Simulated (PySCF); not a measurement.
**Geometry relaxation, with input and output: C5H12FO3Si (charge −1)**

System: C5H12FO3Si, charge −1, SMILES C=C[Si-](F)(OC)(OC)OC.
Method: PBE0-D3(BJ)/ma-def2-SVP geometry optimisation, gas phase (PySCF 2.14.0).

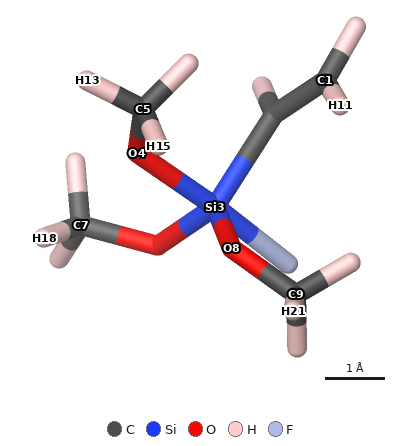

Figure 1. The input geometry (stick view, seen at a tilt; atoms are numbered from 1 in the order of the input).

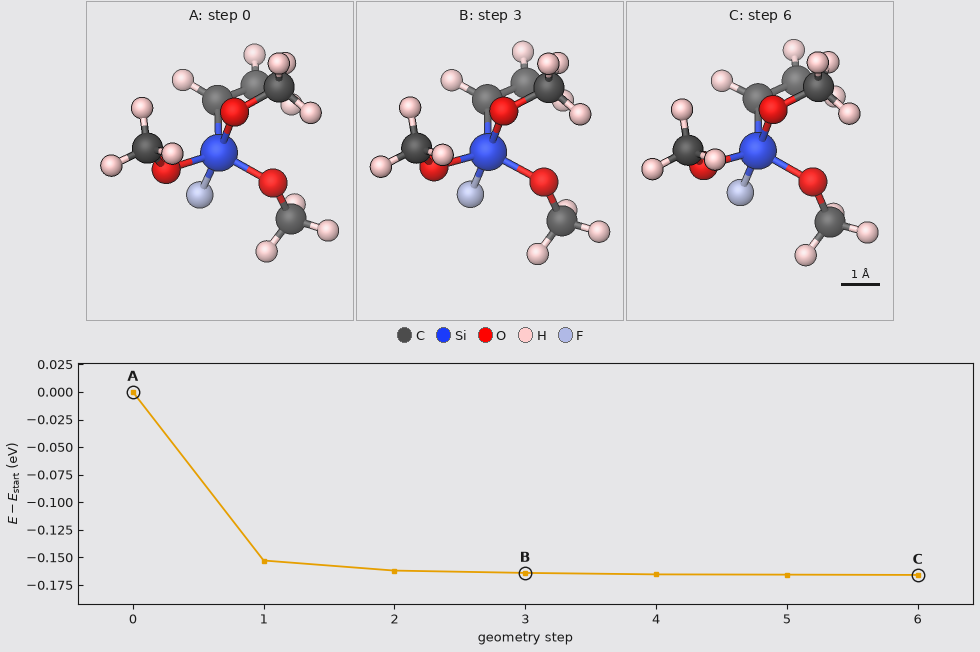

Figure 2. Frames of the relaxation (ball-and-stick view, seen at a tilt) above the curves, on which the letters mark them (steps are counted from 0).

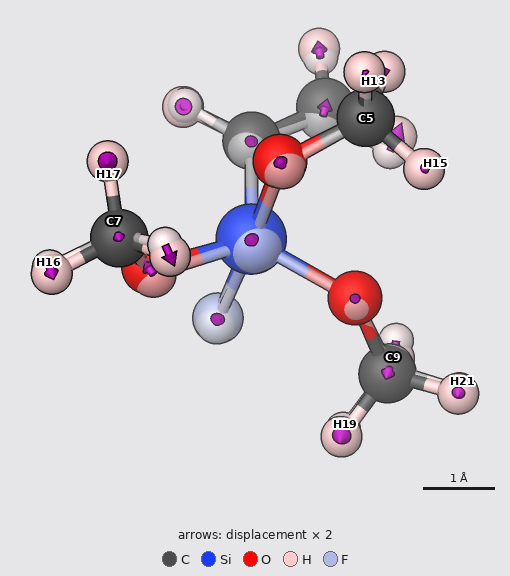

Figure 3. Start (faint) and end (solid) with the displacements as pink arrows, magnified 2 times (ball-and-stick view, seen at a tilt). The two geometries are laid on each other by the best rigid fit. The energy falls by 0.166 eV in 6 geometry steps. The largest force component goes from 1.3 to 0.02 eV/Å. H20 moves most after the best rigid fit: 0.26 Å. By element the largest moves are H 0.26 Å, C 0.14 Å, O 0.13 Å, Si 0.12 Å, F 0.12 Å. Among the contacts that change: Si3–O6 1.665 → 1.707 Å, Si3–O8 1.675 → 1.714 Å, Si3–F22 1.760 → 1.736 Å, C1–C2 1.320 → 1.341 Å. Among the angles that change: O6–Si3–F22 83.7° → 86.9°, Si3–O6–C7 124.9° → 127.5°, C1–C2–Si3 125.1° → 127.7°. (Atoms are counted from 1 in the order of the input.)

The input and output of the run follow.

Input file
```
{"job": {"xc": "PBE0", "basis": "ma-def2-SVP", "d3": "d3bj", "grid": 1, "kind": "geom"}, "charge": -1, "multiplicity": 1}
C      0.645182     0.135184     2.540248
C      0.139751    -0.731736     1.682524
Si    -0.622714    -0.284633    -0.019068
O      0.910264    -0.445790    -0.859776
C      1.983674     0.392332    -0.653003
O     -1.318231    -1.490565    -0.932315
C     -0.644809    -2.282858    -1.836456
O     -0.687210     1.338253    -0.429515
C     -1.610225     2.237417     0.069457
H      1.113845    -0.148193     3.479635
H      0.607063     1.197205     2.350035
H      0.210534    -1.784938     1.936316
H      2.820259     0.057247    -1.282219
H      2.308636     0.378728     0.398756
H      1.738308     1.429531    -0.912531
H     -1.353935    -3.016277    -2.242177
H      0.185095    -2.814171    -1.358556
H     -0.227665    -1.692642    -2.657866
H     -2.629763     1.968404    -0.220515
H     -1.575205     2.272563     1.163394
H     -1.372973     3.232727    -0.327945
F     -2.209426    -0.209200     0.738025
```

The first line tells a small driver script what to run in PySCF; the rest is the geometry in Å.

Run as:
```bash
OMP_NUM_THREADS=1 python <driver script> task.json out
```

The program's output
```
step   0  E = -811.77521326  max force = 0.024764
step   1  E = -811.78082748  max force = 0.005832
step   2  E = -811.78116309  max force = 0.002693
step   3  E = -811.78124027  max force = 0.000797
step   4  E = -811.78128935  max force = 0.000801
step   5  E = -811.78129813  max force = 0.000594
step   6  E = -811.78130794  max force = 0.000394
optimisation converged
```

Trajectory as extended XYZ (Å, eV, eV/Å), 5 of the 7 frames kept, from step=0 to step=6
```
22
Properties=species:S:1:pos:R:3:forces:R:3 step=0 energy=-22089.52869
C     0.6452    0.1352    2.5402    0.3189   0.3597   0.6241
C     0.1398   -0.7317    1.6825   -0.5059  -0.1570  -1.2557
Si   -0.6227   -0.2846   -0.0191   -0.2653  -0.3538   1.2734
O     0.9103   -0.4458   -0.8598    0.1257  -0.1755  -0.1072
C     1.9837    0.3923   -0.6530   -0.3986  -0.3577  -0.0959
O    -1.3182   -1.4906   -0.9323   -0.2029  -0.6588  -0.5405
C    -0.6448   -2.2829   -1.8365   -0.1685   0.0034   0.0026
O    -0.6872    1.3382   -0.4295    0.2065   0.6347  -0.2030
C    -1.6102    2.2374    0.0695    0.1307  -0.0574  -0.1318
H     1.1139   -0.1482    3.4796    0.1655  -0.1616   0.3993
H     0.6071    1.1972    2.3500    0.0166   0.6654  -0.1048
H     0.2105   -1.7849    1.9363   -0.0026  -0.5365   0.1186
H     2.8203    0.0573   -1.2822    0.3193  -0.0018  -0.1172
H     2.3086    0.3787    0.3988    0.2458   0.0669   0.2807
H     1.7383    1.4295   -0.9125    0.0097   0.3969  -0.0913
H    -1.3539   -3.0163   -2.2422   -0.1394  -0.2476  -0.1667
H     0.1851   -2.8142   -1.3586    0.3197  -0.2760  -0.0227
H    -0.2277   -1.6926   -2.6579    0.2045   0.0457  -0.3587
H    -2.6298    1.9684   -0.2205   -0.3829   0.0290  -0.0252
H    -1.5752    2.2726    1.1634   -0.1243   0.1535   0.3635
H    -1.3730    3.2327   -0.3280    0.0226   0.3094  -0.0688
F    -2.2094   -0.2092    0.7380    0.1050   0.3190   0.2273
22
Properties=species:S:1:pos:R:3:forces:R:3 step=2 energy=-22089.69059
C     0.7053    0.1205    2.5880    0.0033  -0.0013  -0.0129
C     0.1690   -0.7414    1.7118   -0.0030   0.0087   0.0385
Si   -0.6340   -0.3130    0.0483   -0.1117   0.0080   0.0094
O     0.9024   -0.4528   -0.8274    0.0064   0.0091   0.0006
C     1.9606    0.4159   -0.6944    0.0069  -0.0019   0.0047
O    -1.2786   -1.5813   -0.8996    0.0250   0.0209   0.0263
C    -0.6274   -2.3234   -1.8719    0.0095  -0.0036   0.0108
O    -0.6956    1.3569   -0.3493   -0.0240  -0.0483   0.0170
C    -1.6553    2.2637    0.0745   -0.0125   0.0100   0.0123
H     1.1771   -0.2007    3.5280   -0.0045   0.0018  -0.0126
H     0.6917    1.2034    2.4079    0.0038  -0.0190   0.0055
H     0.2235   -1.8103    1.9740   -0.0067   0.0134  -0.0070
H     2.8017    0.0848   -1.3389   -0.0134   0.0019   0.0042
H     2.3509    0.4632    0.3475   -0.0060   0.0033  -0.0088
H     1.6968    1.4532   -0.9867   -0.0058  -0.0141  -0.0004
H    -1.3474   -3.0526   -2.2935    0.0026   0.0123   0.0027
H     0.2362   -2.8896   -1.4714   -0.0112   0.0154  -0.0102
H    -0.2359   -1.7043   -2.7004   -0.0117   0.0077   0.0122
H    -2.6763    1.9941   -0.2538    0.0182  -0.0019  -0.0037
H    -1.6940    2.3603    1.1774   -0.0020  -0.0048  -0.0186
H    -1.4092    3.2595   -0.3444   -0.0018  -0.0160   0.0011
F    -2.2014   -0.2197    0.8067    0.1385  -0.0016  -0.0711
22
Properties=species:S:1:pos:R:3:forces:R:3 step=3 energy=-22089.69269
C     0.7229    0.1187    2.5938   -0.0013  -0.0147   0.0011
C     0.1774   -0.7417    1.7220    0.0004   0.0293   0.0001
Si   -0.6307   -0.3184    0.0585    0.0243  -0.0136   0.0279
O     0.9061   -0.4523   -0.8171    0.0221   0.0035  -0.0020
C     1.9574    0.4261   -0.6926   -0.0244  -0.0266  -0.0041
O    -1.2695   -1.5898   -0.8825    0.0085  -0.0410  -0.0380
C    -0.6247   -2.3108   -1.8741   -0.0061  -0.0005   0.0109
O    -0.7030    1.3459   -0.3482   -0.0155   0.0223  -0.0015
C    -1.6732    2.2469    0.0632    0.0039  -0.0027  -0.0078
H     1.1968   -0.2047    3.5316    0.0008   0.0036   0.0002
H     0.7137    1.2010    2.4138    0.0048   0.0010  -0.0017
H     0.2272   -1.8098    1.9855   -0.0024  -0.0070   0.0031
H     2.7986    0.0966   -1.3368    0.0063   0.0020  -0.0034
H     2.3491    0.4841    0.3475    0.0036   0.0043   0.0099
H     1.6834    1.4579   -0.9922   -0.0038   0.0087  -0.0037
H    -1.3434   -3.0390   -2.2983   -0.0043  -0.0015  -0.0038
H     0.2485   -2.8738   -1.4930    0.0117  -0.0037  -0.0072
H    -0.2502   -1.6740   -2.6961    0.0002   0.0089  -0.0108
H    -2.6875    1.9692   -0.2773   -0.0051  -0.0019  -0.0038
H    -1.7250    2.3445    1.1645   -0.0064   0.0014   0.0083
H    -1.4294    3.2427   -0.3553   -0.0004   0.0034  -0.0018
F    -2.1893   -0.2344    0.8151   -0.0168   0.0247   0.0281
22
Properties=species:S:1:pos:R:3:forces:R:3 step=4 energy=-22089.69403
C     0.7497    0.1272    2.6013   -0.0021  -0.0064   0.0018
C     0.1954   -0.7347    1.7369    0.0019   0.0077  -0.0132
Si   -0.6224   -0.3283    0.0737    0.0365  -0.0030   0.0334
O     0.9132   -0.4523   -0.8051    0.0080  -0.0061  -0.0018
C     1.9534    0.4396   -0.6912   -0.0070  -0.0100  -0.0022
O    -1.2532   -1.6069   -0.8624   -0.0028  -0.0337  -0.0277
C    -0.6183   -2.2996   -1.8799   -0.0069  -0.0018   0.0023
O    -0.7184    1.3303   -0.3476   -0.0038   0.0320  -0.0127
C    -1.7049    2.2205    0.0477    0.0096  -0.0057  -0.0089
H     1.2259   -0.1947    3.5382    0.0024   0.0029   0.0067
H     0.7462    1.2087    2.4167    0.0017   0.0056  -0.0054
H     0.2399   -1.8014    2.0071    0.0012  -0.0081   0.0082
H     2.7970    0.1152   -1.3349    0.0086   0.0025  -0.0033
H     2.3475    0.5118    0.3473    0.0033   0.0023   0.0075
H     1.6656    1.4652   -0.9990   -0.0016   0.0103  -0.0027
H    -1.3357   -3.0289   -2.3043   -0.0020  -0.0052  -0.0040
H     0.2703   -2.8571   -1.5277    0.0122  -0.0045  -0.0028
H    -0.2696   -1.6413   -2.6963    0.0009   0.0058  -0.0118
H    -2.7102    1.9304   -0.3088   -0.0111  -0.0019  -0.0022
H    -1.7753    2.3192    1.1477   -0.0061   0.0003   0.0115
H    -1.4663    3.2180   -0.3693   -0.0018   0.0086  -0.0023
F    -2.1749   -0.2566    0.8420   -0.0412   0.0084   0.0295
22
Properties=species:S:1:pos:R:3:forces:R:3 step=6 energy=-22089.69453
C     0.7989    0.1605    2.6115   -0.0024   0.0083  -0.0001
C     0.2379   -0.7184    1.7687    0.0044  -0.0203  -0.0054
Si   -0.5980   -0.3580    0.1041    0.0015   0.0015  -0.0086
O     0.9395   -0.4352   -0.7773   -0.0050   0.0005   0.0011
C     1.9447    0.4969   -0.6785    0.0092   0.0067  -0.0003
O    -1.1919   -1.6560   -0.8325   -0.0053   0.0109   0.0097
C    -0.5695   -2.2782   -1.9016    0.0007  -0.0001  -0.0102
O    -0.7680    1.2877   -0.3448    0.0072   0.0035   0.0003
C    -1.8043    2.1339    0.0186    0.0014   0.0012   0.0023
H     1.2769   -0.1425    3.5538   -0.0007   0.0016   0.0035
H     0.7995    1.2379    2.4038   -0.0051   0.0025  -0.0036
H     0.2776   -1.7785    2.0660    0.0035   0.0011   0.0027
H     2.7975    0.1994   -1.3235   -0.0001   0.0022   0.0003
H     2.3420    0.5954    0.3570   -0.0007  -0.0016  -0.0021
H     1.6159    1.5078   -0.9958   -0.0008   0.0004   0.0029
H    -1.2671   -3.0303   -2.3198    0.0048  -0.0032   0.0015
H     0.3645   -2.7967   -1.6130    0.0030   0.0030   0.0050
H    -0.2979   -1.5738   -2.7100    0.0001  -0.0039   0.0014
H    -2.7838    1.8033   -0.3745   -0.0024  -0.0038   0.0009
H    -1.9184    2.2255    1.1155   -0.0005  -0.0025  -0.0002
H    -1.5947    3.1421   -0.3889   -0.0029   0.0016   0.0007
F    -2.1444   -0.3417    0.8933   -0.0100  -0.0095  -0.0018
```

Results in brief

```json
{"quantity": "outcome", "value": "converged"}
{"quantity": "total energy", "value": "−811.781308 hartree"}
{"quantity": "point group", "value": "C1"}
{"quantity": "hardware", "value": "1 CPU thread, shared host"}
{"quantity": "wall time", "value": "3.4 min"}
{"quantity": "peak memory", "value": "1.6 GiB"}
```

Hardware used: one thread of Intel Xeon Platinum 8488C. The machine was shared with other jobs.
